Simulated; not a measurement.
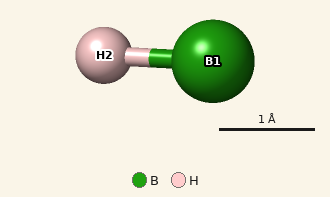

Figure 1. The input geometry (ball-and-stick view, seen at a tilt; atoms are numbered from 1 in the order of the input).

**Frequency calculation of BH**

BH (borane(1)), computed with CCSD/cc-pVDZ, RHF.

The geometry was optimised with CCSD/cc-pVDZ. Figures and captions count atoms from 1; the log counts them from 0 in places.

**The input**
```yaml
crystal:
  periodic: [false, false, false]
  atoms:
    - {symbol: B, position_ang: [0.000000, -0.000000, -0.011201]}
    - {symbol: H, position_ang: [-0.000000, 0.000000, 1.243601]}
basis:
  gaussian:
    orbitals: cc-pVDZ
correlation:
  method: ccsd
scf:
  omitted_lower_state_checks: [cluster_reference]
accuracy: high
phonons:
  temperatures: {t_min: 298.15, t_max: 298.15, t_step: 1}
magnetization:
  spin_polarized: false
```

Machine: 1 thread of Intel Xeon (Sapphire Rapids), 64 GiB of memory available, shared host.

Launched with:
```bash
dft run job.yaml --threads 1 --pin off --max-ram 3480MiB --events-out events.jsonl --progress --plain --runs-dir runs
```

**Log**
```
Functional definition: HF
  name "HF"
  exchange = exact_x
  correlation = 0
these checks for a lower state are left out or cut short: cluster_reference
335 factors; integrals over basis functions are off by at most 1.5e-9 eV
mean field evaluation 1: about -683.3383 eV, gradient 7.4e0 eV
mean field evaluation 2: about -683.3382 eV, gradient 7.4e0 eV
mean field evaluation 4: about -683.6896 eV, gradient 4.6e-1 eV
mean field evaluation 8: about -683.6916 eV, gradient 2.8e-8 eV
mean field -683.69161431 eV, -25.1252034029 hartree, gradient 6.3e-9 eV, S^2 0.000000; 0 other end points of the search recorded, 0 dependent functions left out; unrestricted orbitals would lower it
1 core orbitals not correlated: weight in the atoms' cores, before any rotation towards them, 1.000 or more for the frozen orbitals, at most 0.000 for the correlated occupied ones
reference -683.69161431 eV, -25.1252034029 hartree; 2, 2 occupied and 16, 16 virtual orbitals, 335 factors
second order -1.65211227 eV of doubles, -0.00000000 eV of singles
cycle   1  -2.10344711 eV  change   -4.5e-1 eV  update   6.6e-2
cycle   2  -2.38059836 eV  change   -2.8e-1 eV  update   3.4e-2
cycle   3  -2.39856288 eV  change   -1.8e-2 eV  update   1.1e-2
cycle   4  -2.40341802 eV  change   -4.9e-3 eV  update   2.6e-3
cycle   5  -2.40094938 eV  change    2.5e-3 eV  update   9.6e-4
cycle   6  -2.40183348 eV  change   -8.8e-4 eV  update   3.2e-4
cycle   7  -2.40196497 eV  change   -1.3e-4 eV  update   6.5e-5
cycle   8  -2.40186445 eV  change    1.0e-4 eV  update   1.7e-5
cycle   9  -2.40189346 eV  change   -2.9e-5 eV  update   4.1e-6
cycle  10  -2.40188961 eV  change    3.9e-6 eV  update   7.5e-7
cycle  11  -2.40188991 eV  change   -3.0e-7 eV  update   1.3e-7
cycle  12  -2.40188997 eV  change   -6.0e-8 eV  update   3.2e-8
cycle  13  -2.40188995 eV  change    2.6e-8 eV  update   1.7e-8
cycle  14  -2.40188975 eV  change    2.0e-7 eV  update   5.4e-8
cycle  15  -2.40188965 eV  change    9.4e-8 eV  update   2.4e-8
cycle  16  -2.40188965 eV  change   -2.9e-9 eV  update   8.3e-9
cycle  17  -2.40188966 eV  change   -4.0e-9 eV  update   4.0e-9
cycle  18  -2.40188966 eV  change    2.9e-9 eV  update   1.5e-9
cycle  19  -2.40188965 eV  change    1.3e-9 eV  update  4.9e-10
cycle  20  -2.40188965 eV  change   7.0e-11 eV  update  1.2e-10
the calculation of the forces begins
these checks for a lower state are left out or cut short: starts, cluster_reference, orbital_swaps, neighbouring_geometries, increment
335 factors; integrals over basis functions are off by at most 1.5e-9 eV
mean field evaluation 16: about -683.6916 eV, gradient 2.9e-2 eV
mean field -683.69161336 eV, -25.1252033682 hartree, gradient 9.6e-9 eV, S^2 0.000000; 0 other end points of the search recorded, 0 dependent functions left out; unrestricted orbitals would lower it
[... from here on the field's lines of each further geometry are left out, up to the last ...]
1 core orbitals not correlated: weight in the atoms' cores, before any rotation towards them, 1.000 or more for the frozen orbitals, at most 0.000 for the correlated occupied ones
reference -683.69060653 eV, -25.1251663678 hartree; 2, 2 occupied and 16, 16 virtual orbitals, 335 factors
second order -1.65266739 eV of doubles, -0.00000000 eV of singles
cycle   1  -2.10421021 eV  change   -4.5e-1 eV  update   6.6e-2
cycle   2  -2.38156665 eV  change   -2.8e-1 eV  update   3.4e-2
cycle   3  -2.39951926 eV  change   -1.8e-2 eV  update   1.1e-2
cycle   4  -2.40436985 eV  change   -4.9e-3 eV  update   2.6e-3
cycle   5  -2.40190498 eV  change    2.5e-3 eV  update   9.6e-4
cycle   6  -2.40278033 eV  change   -8.8e-4 eV  update   3.2e-4
cycle   7  -2.40291494 eV  change   -1.3e-4 eV  update   6.5e-5
cycle   8  -2.40281329 eV  change    1.0e-4 eV  update   1.7e-5
cycle   9  -2.40284258 eV  change   -2.9e-5 eV  update   4.1e-6
cycle  10  -2.40283883 eV  change    3.7e-6 eV  update   7.6e-7
cycle  11  -2.40283905 eV  change   -2.2e-7 eV  update   1.4e-7
cycle  12  -2.40283906 eV  change   -1.5e-8 eV  update   3.5e-8
cycle  13  -2.40283904 eV  change    1.6e-8 eV  update   2.6e-8
cycle  14  -2.40283902 eV  change    2.2e-8 eV  update   7.6e-8
cycle  15  -2.40283910 eV  change   -7.4e-8 eV  update   3.8e-8
cycle  16  -2.40283909 eV  change    1.1e-8 eV  update   5.0e-9
cycle  17  -2.40283908 eV  change    1.4e-9 eV  update   2.0e-9
cycle  18  -2.40283908 eV  change  -4.3e-11 eV  update   1.2e-9
cycle  19  -2.40283909 eV  change  -8.6e-10 eV  update  4.5e-10
cycle  20  -2.40283908 eV  change   2.7e-10 eV  update  1.7e-10
the calculation of the forces begins
these checks for a lower state are left out or cut short: starts, cluster_reference, orbital_swaps, neighbouring_geometries, increment
335 factors; integrals over basis functions are off by at most 1.5e-9 eV
mean field -683.69250217 eV, -25.1252360315 hartree, gradient 2.0e-8 eV, S^2 0.000000; 0 other end points of the search recorded, 0 dependent functions left out; unrestricted orbitals would lower it
1 core orbitals not correlated: weight in the atoms' cores, before any rotation towards them, 1.000 or more for the frozen orbitals, at most 0.000 for the correlated occupied ones
reference -683.69250217 eV, -25.1252360315 hartree; 2, 2 occupied and 16, 16 virtual orbitals, 335 factors
second order -1.65155752 eV of doubles, -0.00000000 eV of singles
cycle   1  -2.10268492 eV  change   -4.5e-1 eV  update   6.6e-2
cycle   2  -2.37963307 eV  change   -2.8e-1 eV  update   3.4e-2
cycle   3  -2.39760730 eV  change   -1.8e-2 eV  update   1.1e-2
cycle   4  -2.40247153 eV  change   -4.9e-3 eV  update   2.6e-3
cycle   5  -2.39999346 eV  change    2.5e-3 eV  update   9.6e-4
cycle   6  -2.40088949 eV  change   -9.0e-4 eV  update   3.2e-4
cycle   7  -2.40101804 eV  change   -1.3e-4 eV  update   6.4e-5
cycle   8  -2.40091710 eV  change    1.0e-4 eV  update   1.6e-5
cycle   9  -2.40094689 eV  change   -3.0e-5 eV  update   4.2e-6
cycle  10  -2.40094263 eV  change    4.3e-6 eV  update   7.8e-7
cycle  11  -2.40094280 eV  change   -1.7e-7 eV  update   1.2e-7
cycle  12  -2.40094290 eV  change   -1.1e-7 eV  update   4.4e-8
cycle  13  -2.40094287 eV  change    2.9e-8 eV  update   2.0e-8
cycle  14  -2.40094285 eV  change    2.1e-8 eV  update   5.7e-8
cycle  15  -2.40094283 eV  change    1.8e-8 eV  update   3.0e-8
cycle  16  -2.40094284 eV  change   -3.6e-9 eV  update   1.8e-8
cycle  17  -2.40094286 eV  change   -2.3e-8 eV  update   1.2e-8
cycle  18  -2.40094287 eV  change   -4.6e-9 eV  update   2.7e-9
cycle  19  -2.40094286 eV  change   6.8e-10 eV  update  6.2e-10
cycle  20  -2.40094286 eV  change   1.1e-10 eV  update  2.0e-10
the calculation of the forces begins
Total energy: -686.09350396 eV, -25.2134712197 hartree
Atom 0 at     0.000000     0.000000    -0.011201 Å, force    -0.000000    -0.000000    -0.000015 eV/Å
Atom 1 at     0.000000     0.000000     1.243601 Å, force     0.000000     0.000000     0.000015 eV/Å
Dipole moment:     0.000000     0.000000     0.251212 e Å
Vibrations: 2352.42 cm⁻¹, zero-point energy 0.145831 eV
Checks for a lower state left out: cluster_reference
```

**Summary**

```json
{"quantity": "outcome", "value": "converged"}
{"quantity": "total energy", "value": "−25.213471 hartree"}
{"quantity": "SCF energy", "value": "−25.125203 hartree"}
{"quantity": "MP2 energy", "value": "−25.185917 hartree"}
{"quantity": "CCSD energy", "value": "−25.213471 hartree"}
{"quantity": "correlation energy", "value": "−0.088268 hartree"}
{"quantity": "basis functions", "value": "19"}
{"quantity": "largest force", "value": "0.000 eV/Å"}
{"quantity": "T1 diagnostic", "value": "0.013"}
{"quantity": "SCF solution under orbital rotations", "value": "stable within restricted orbitals"}
{"quantity": "zero-point energy", "value": "0.005359 hartree"}
{"quantity": "wavenumbers, lowest and highest", "value": "2352 cm⁻¹"}
{"quantity": "wall time", "value": "1.9 s"}
{"quantity": "peak memory", "value": "0.1 GiB"}
```
